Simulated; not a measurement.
**Run report: Lu$_{5}$Ta$_{3}$, single-point calculation**

- system: Lu$_{5}$Ta$_{3}$ (Pm-3m, 8 atoms in the cell)
- method: DFT PBE, scalar-relativistic, plane waves, PAW, no spin polarisation

The structure was made by a generator, so it may or may not be a known phase. Figures and captions count atoms from 1; the log counts them from 0 in places.

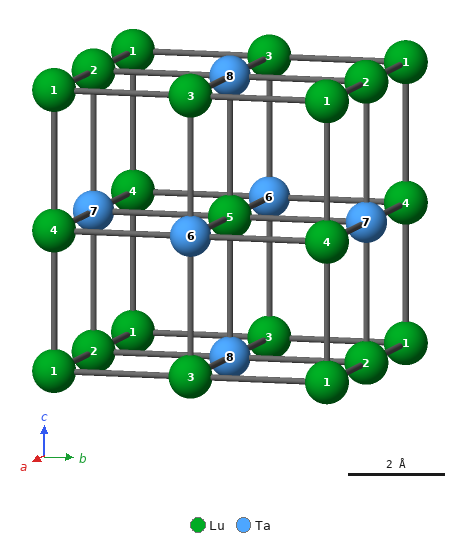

The input geometry (ball-and-stick view of the cell of the calculation, seen slightly off an axis; atoms are numbered from 1 in the order of the input). An atom can appear more than once, as a periodic image. Near neighbours in the periodic cell (some may lie outside the picture): Lu has 6 Lu at 2.97 Å; Lu has 2 Lu at 2.97 Å and 4 Ta at 2.97 Å; Lu has 6 Ta at 2.97 Å; Ta has 6 Lu at 2.97 Å.

Input:
```yaml
crystal:
  lattice:
    - [5.9377927868, 0.0, 0.0]
    - [0.0, 5.9377927868, 0.0]
    - [0.0, 0.0, 5.9377927868]
  atoms:
    - { symbol: Lu, position: [0.0, 0.0, 0.0] }
    - { symbol: Lu, position: [0.5, 0.0, 0.0] }
    - { symbol: Lu, position: [0.0, 0.5, 0.0] }
    - { symbol: Lu, position: [0.0, 0.0, 0.5] }
    - { symbol: Lu, position: [0.5, 0.5, 0.5] }
    - { symbol: Ta, position: [0.0, 0.5, 0.5] }
    - { symbol: Ta, position: [0.5, 0.0, 0.5] }
    - { symbol: Ta, position: [0.5, 0.5, 0.0] }
basis:
  ecutwfc: 420
kpoints:
  mp_grid: { grid: [4, 4, 4] }
hamiltonian:
  xc: pbe
scf:
  occupations: { method: gaussian, width: 0.2 }
  lower_state_search: "off"
output:
  forces: true
  stress: true
  eigenvalues: true
```

Launched with:
```bash
dft run input.yaml --threads 1 --pin off --max-ram 2560MiB --backend cpu --events-out ev --progress --plain --runs-dir out
```

What the program printed:
```
Engine: dft, x86_64-unknown-linux-gnu
Pseudopotentials: kind: paw
Pseudopotential: Lu, paw, valence charge 25, recommended cutoff 420 eV (normal), Lu.paw
Pseudopotential: Ta, paw, valence charge 13, recommended cutoff 420 eV (normal), Ta.paw
Functional definition: PBE
  parameter kappa = 0.804
  parameter beta = 0.06672455060314922
  exchange = pbe_x(kappa = kappa, mu = beta*pi^2/3)
  correlation = pbe_c(beta = beta)
Crystal: 8 atoms, lattice volume = 209.351 Å³
Basis set: ecut = 420 eV, 4067 PW (Γ), exchange–correlation on 80×80×80 points (8 copies of the dense FFT grid, shifted against one another)
Bands: 99, of which v1, the nominal top of the filled ones, is band 82 counted from 1 (81 counted from 0)
Symmetry: 48 space group operations
Space group: Pm-3m (ITA 221), of the structure as read, at distance tolerance 5.9e-5 Å
k-points: 10 of 64
Non-local potential: Lu, projectors of the file, l = 0: 3, l = 1: 2, l = 2: 2, l = 3: 3
Non-local potential: Ta, projectors of the file, l = 0: 3, l = 1: 2, l = 2: 2, l = 3: 1
PAW form: soft (Blöchl's): semilocal exchange-correlation on the pseudo side does not see the compensation charge
PAW one-centre angular grid: Lu, 590 points (default); XC on 64 Gauss nodes
PAW one-centre angular grid: Ta, 590 points (default); XC on 64 Gauss nodes
Initial density: superposition of atomic densities (neutral atoms: chi_scale 0, normalization atom), corrected by the library's trained network
Initial wavefunctions: pseudopotential atomic-orbital guess
Functional: x = pbe(κ = 0.804, μ = 0.2195149727645171), c = pbe(β = 0.06672455060314922)
SCF iter   1: F=—  HF=-103448.098642 eV  |F-HF|=—  |Δ(HF+E_count)|=         —  Δρ=5.59e-3  dr2=9.75e-2  ethr=1.77e-3  ⟨swp⟩=6.5  Hψ=4557  notcnv=0
preconditioner: auto → Kerker (q_TF=auto, 2.620 Å⁻¹)  [metal: Δε(μ)=0.071 eV  Ē_g=10.663 eV  σ=0.200 eV  W_gap=0.20  n_scr=80 (ndim 8)  ℏωp=29.3 eV  f_vac=0.000  D(μ)=15.22/eV (n_scr^D=170)]
SCF iter   2: F=—  HF=-103448.088883 eV  |F-HF|=—  |Δ(HF+E_count)|=   9.76e-3  Δρ=3.24e-3  dr2=3.31e-2  ethr=5.94e-5  ⟨swp⟩=2.0  Hψ=1912  notcnv=0
SCF iter   3: F=—  HF=-103448.089009 eV  |F-HF|=—  |Δ(HF+E_count)|=   1.26e-4  Δρ=1.61e-3  dr2=5.44e-3  ethr=2.02e-5  ⟨swp⟩=3.0  Hψ=1814  notcnv=0
SCF iter   4: F=—  HF=-103448.082993 eV  |F-HF|=—  |Δ(HF+E_count)|=   6.02e-3  Δρ=5.01e-4  dr2=7.40e-4  ethr=3.32e-6  ⟨swp⟩=3.0  Hψ=2394  notcnv=0
SCF iter   5: F=—  HF=-103448.083037 eV  |F-HF|=—  |Δ(HF+E_count)|=   4.41e-5  Δρ=1.52e-4  dr2=4.25e-5  ethr=4.51e-7  ⟨swp⟩=2.0  Hψ=1769  notcnv=0
SCF iter   6: F=—  HF=-103448.083187 eV  |F-HF|=—  |Δ(HF+E_count)|=   1.50e-4  Δρ=2.04e-4  dr2=7.17e-5  ethr=2.59e-8  ⟨swp⟩=4.0  Hψ=2646  notcnv=0
SCF iter   7: F=—  HF=-103448.083081 eV  |F-HF|=—  |Δ(HF+E_count)|=   1.06e-4  Δρ=3.31e-5  dr2=1.82e-6  ethr=2.59e-8  ⟨swp⟩=3.7  Hψ=2120  notcnv=0
SCF iter   8: F=—  HF=-103448.083082 eV  |F-HF|=—  |Δ(HF+E_count)|=   1.11e-6  Δρ=1.25e-5  dr2=3.08e-7  ethr=1.11e-9  ⟨swp⟩=3.0  Hψ=2103  notcnv=0
SCF iter   9: F=—  HF=-103448.083082 eV  |F-HF|=—  |Δ(HF+E_count)|=   2.35e-8  Δρ=9.30e-6  dr2=1.40e-7  ethr=6.10e-11  ⟨swp⟩=15.7  Hψ=6857  notcnv=0
SCF iter  10: F=-103448.083082 eV  HF=-103448.083082 eV  |F-HF|=2.84e-8  |Δ(HF+E_count)|=   1.61e-7  Δρ=2.99e-6  dr2=1.33e-8  ethr=6.10e-11  ⟨swp⟩=7.4  Hψ=5141  notcnv=0
SCF 1 converged in 10 iterations: F = -103448.083082 eV  dr2 = 1.33e-8
  greatest PAW one-centre occupation: 0.999 electrons in one spin orbital (limit 2), on the Ta atom at site 7 (counted from 0), in its partial waves of l = 0
```

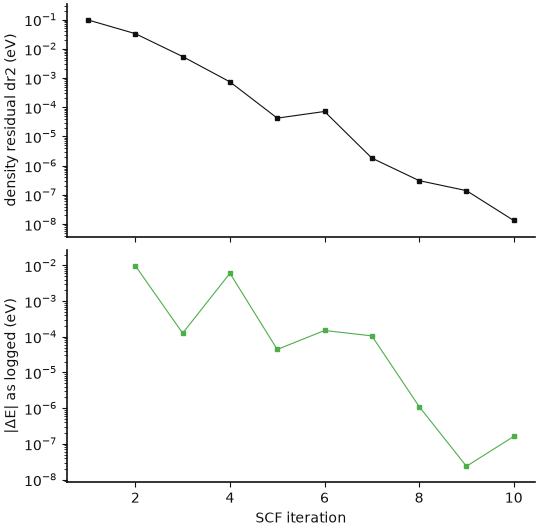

Convergence of the self-consistent field: density residual dr2 and size of the energy change against the SCF iteration. The residual falls almost steadily, with no more than small rises.

```
SCF converged after 10 iterations
Free energy (F): -103448.083082 eV
Harris-Foulkes:  -103448.083082 eV  (|F-HF|=2.84e-8)
Internal energy: -103447.772593 eV  (E = F + TS)
E sigma→0 (E₀):  -103447.927838 eV
Entropy (-TS):   -0.310488 eV (-38.811 meV/atom)
Fermi energy:    14.006588 eV
--- Per-component energies (eV) ---
  E_band       = -445.641007
  E_kinetic    = 3195.194030
  E_local      = -37215.606885  (includes V_loc(G=0)·N_el)
  E_nonlocal   = 2928.101440
  E_hartree    = 15562.692004
  E_xc         = -1741.823301
  E_vxc        = -1897.918966  (∫ρ·V_xc dr)
  E_paw        = -62061.642181  (= ΣΔE_a)
  E_vpaw       = 1419.202493  (= ΣTr[D̂ρ^β])
  E_aug_tail   = 0.000653  (compensation charges beyond the density's cutoff)
  E_ewald      = -24114.688354
  E_smearing   = -0.310488  (= −TS)
  E_closure    = 0.000000  (closes the sum)
  Σ components = -103448.083082   (vs F -103448.083082, Δ=0.00e0)
--- Forces (eV/Å), atoms counted from 1 ---
  atom   1  Lu    -0.00000000     0.00000000    -0.00000000
  atom   2  Lu     0.00000000    -0.00000000     0.00000000
  atom   3  Lu     0.00000000     0.00000000     0.00000000
  atom   4  Lu     0.00000000    -0.00000000     0.00000000
  atom   5  Lu     0.00000000    -0.00000000     0.00000000
  atom   6  Ta     0.00000000     0.00000000    -0.00000000
  atom   7  Ta    -0.00000000    -0.00000000     0.00000000
  atom   8  Ta    -0.00000000    -0.00000000    -0.00000000
  max |Σ_I F_I| component: 2.31e-28 eV/Å
--- Stress (GPa, compression-positive) ---
        0.096149       0.000000       0.000000
        0.000000       0.096149       0.000000
        0.000000       0.000000       0.096149
  P = ⅓ Tr σ = 0.0961 GPa (0.961 kbar)
--- Band table (eV; the first three rows and the last of 10) ---
  k-point 0: bands = ["-53.7792", "-53.7786", "-53.7786", "-42.3813", "-41.6244", "-41.6244", "-41.6211", "-41.3131", "-20.3193", "-20.3193", "-20.3193", "-20.2952", "-20.2952", "-20.2952", "-20.2919", "-20.2919", "-20.2919", "-13.4065", "-13.4065", "-13.4065", "-12.2829", "-12.2829", "-12.2829", "-12.2712", "-12.2712", "-12.2712", "-12.2109", "-12.2109", "-12.2109", "-12.0281", "-12.0281", "-12.0281", "7.8758", "8.7915", "8.7915", "8.7915", "8.8060", "8.8060", "8.8060", "8.8263", "9.4839", "9.4839", "9.4839", "9.4934", "9.4934", "9.4934", "9.4992", "9.4992", "9.4992", "9.5241", "9.5287", "9.5287", "9.5287", "9.5421", "9.5421", "9.5625", "9.5625", "9.5625", "9.5705", "9.5705", "9.5705", "9.8153", "9.8153", "9.8153", "9.8201", "9.8201", "9.8201", "9.8283", "11.0374", "11.0374", "11.2809", "11.5014", "11.5014", "11.5014", "12.8384", "12.8384", "12.9616", "12.9616", "12.9616", "13.4741", "13.4741", "13.5401", "13.5652", "14.0416", "14.0416", "14.0416", "14.0650", "14.0650", "15.9684", "15.9684", "15.9684", "16.8241", "16.8241", "16.8241", "18.2373", "18.2373", "18.2373", "18.5373", "18.5373"]
  k-point 1: bands = ["-53.7791", "-53.7787", "-53.7786", "-42.3806", "-41.6246", "-41.6245", "-41.6217", "-41.3132", "-20.3179", "-20.3179", "-20.3118", "-20.2956", "-20.2956", "-20.2927", "-20.2927", "-20.2901", "-20.2893", "-13.4053", "-13.4053", "-13.2963", "-12.3615", "-12.2879", "-12.2810", "-12.2810", "-12.2783", "-12.2723", "-12.2723", "-12.2137", "-12.2137", "-12.0454", "-12.0287", "-12.0287", "8.2576", "8.7879", "8.7909", "8.7909", "8.8054", "8.8054", "8.8055", "8.8261", "9.4714", "9.4822", "9.4822", "9.4861", "9.4898", "9.4898", "9.4934", "9.4966", "9.4966", "9.5252", "9.5258", "9.5258", "9.5269", "9.5385", "9.5420", "9.5556", "9.5610", "9.5610", "9.5628", "9.5677", "9.5677", "9.8027", "9.8122", "9.8122", "9.8180", "9.8180", "9.8181", "9.8272", "10.4320", "11.4980", "11.6508", "11.6747", "11.7995", "11.7995", "12.6923", "12.9155", "13.1425", "13.2600", "13.3006", "13.3006", "13.3089", "13.5636", "13.5636", "13.6563", "13.9078", "14.0673", "14.4430", "14.6251", "15.6610", "15.6610", "15.9825", "16.7865", "16.7865", "16.8363", "17.1719", "17.4966", "17.8774", "17.8774", "18.1335"]
  k-point 2: bands = ["-53.7790", "-53.7788", "-53.7786", "-42.3799", "-41.6250", "-41.6246", "-41.6223", "-41.3133", "-20.3165", "-20.3165", "-20.3036", "-20.2964", "-20.2964", "-20.2933", "-20.2933", "-20.2874", "-20.2850", "-13.4042", "-13.4042", "-13.1436", "-12.5275", "-12.3046", "-12.3008", "-12.2779", "-12.2779", "-12.2746", "-12.2746", "-12.2165", "-12.2165", "-12.0627", "-12.0292", "-12.0292", "8.7847", "8.7903", "8.7903", "8.8048", "8.8048", "8.8051", "8.8258", "9.2043", "9.2736", "9.4630", "9.4804", "9.4812", "9.4812", "9.4839", "9.4839", "9.4883", "9.4956", "9.4956", "9.5234", "9.5234", "9.5250", "9.5274", "9.5337", "9.5418", "9.5501", "9.5578", "9.5586", "9.5586", "9.5661", "9.5661", "9.7930", "9.8081", "9.8081", "9.8166", "9.8174", "9.8174", "9.8261", "12.1042", "12.1724", "12.3599", "12.4517", "12.5366", "12.5366", "12.5600", "12.6319", "12.6319", "12.6513", "13.1404", "13.5463", "13.8095", "13.9625", "14.1834", "14.1834", "14.5187", "14.5187", "14.6100", "15.2740", "15.8194", "15.8749", "15.9968", "16.4920", "16.8505", "16.8672", "17.3070", "17.3070", "17.5569", "17.5569"]
  k-point 9: bands = ["-53.7788", "-53.7788", "-53.7788", "-42.3770", "-41.6253", "-41.6253", "-41.6253", "-41.3136", "-20.3136", "-20.2984", "-20.2984", "-20.2911", "-20.2911", "-20.2911", "-20.2809", "-20.2809", "-20.2809", "-13.1353", "-13.1353", "-13.1353", "-12.5623", "-12.5117", "-12.5117", "-12.3298", "-12.3298", "-12.3298", "-12.2893", "-12.2893", "-12.2893", "-12.0612", "-12.0612", "-12.0612", "8.7847", "8.7847", "8.7847", "8.8052", "8.8052", "8.8052", "8.8258", "9.4471", "9.4600", "9.4600", "9.4641", "9.4641", "9.4641", "9.4863", "9.4863", "9.4863", "9.5056", "9.5056", "9.5285", "9.5285", "9.5285", "9.5448", "9.5459", "9.5459", "9.5459", "9.5530", "9.5530", "9.5530", "9.7895", "9.7895", "9.7895", "9.8104", "9.8104", "9.8104", "9.8233", "11.4114", "11.4114", "11.4114", "11.6682", "11.7866", "11.7866", "11.7866", "11.8081", "14.3193", "14.3193", "14.3193", "14.4856", "14.4856", "14.4856", "14.6962", "14.6962", "15.5873", "15.5873", "15.5873", "15.6977", "15.6977", "15.6977", "15.7534", "15.7534", "15.7693", "15.7693", "15.7693", "15.8178", "15.8178", "15.8178", "16.2734", "16.8073"]
```

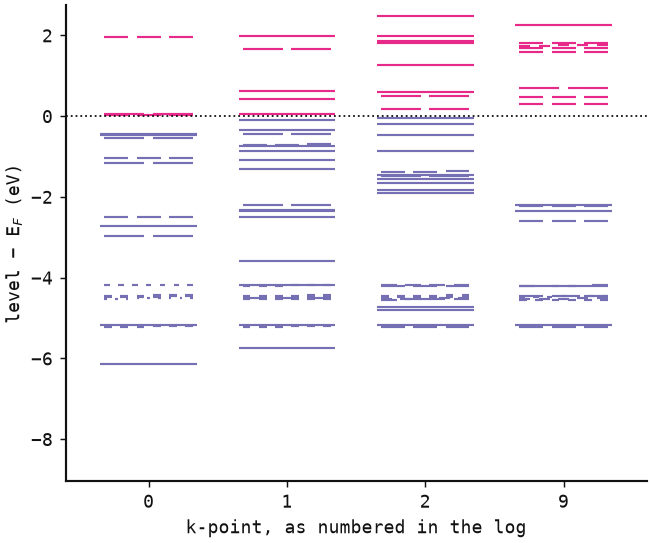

Kohn–Sham levels near the Fermi level (dotted) at the few k-points that the log prints; levels within 0.02 eV of each other stand side by side. The system is metallic on the full mesh.

Summary:

| quantity | value |
| --- | --- |
| outcome | converged |
| space group (tolerance 0.01 Å) | Pm-3m (221) |
| electrons treated | 164 |
| free energy | −103448.0831 eV |
| Fermi energy | 14.007 eV |
| gap on the k-point mesh | none (metallic) |
| pressure | 0.10 GPa |
| largest force (length of the vector) | under 0.001 eV/Å |
| hardware | 1 thread of Intel Xeon @ 2.70GHz, 189 GiB of memory available, shared host |
| wall time | 15 s |
| peak memory | 0.56 GiB |

Notes:

Spin–orbit coupling is left out, which matters for Ta.
